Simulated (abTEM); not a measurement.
# Electron beams through KBr along [001]

KBr (space group Pm3̄m, No. 221), a = 4.042 Å. A parallel beam of 100 keV electrons enters along [001]; the intensities behind ever thicker crystals come from a multislice simulation (abTEM), averaged over 3 snapshots of vibrating atoms. Each diffracted beam stands for itself alone; its equivalents by symmetry are as strong.

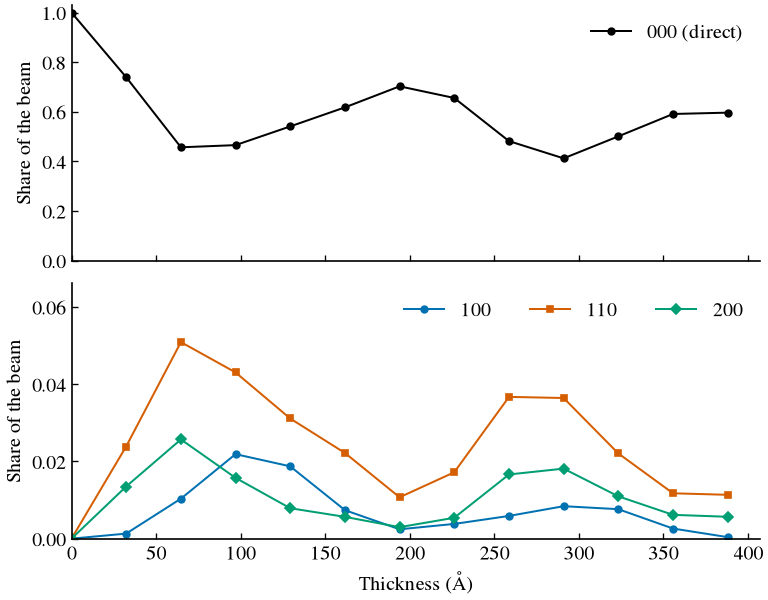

The direct beam falls to 46 % near 65 Å and is back at 70 % near 194 Å. Electrons scatter so strongly that those in the diffracted beams are scattered back again; in thick crystals intensity swings to and fro between the beams. The strongest diffracted beam, 110, reaches 5.1 % at 65 Å. This is not the usual form of KBr, which has the space group Fm3̄m.

Cost of the run (abTEM, diffraction pattern, KBr): 20 s of wall time on 1 thread of AMD EPYC 9B14 (Zen 4), shared host.
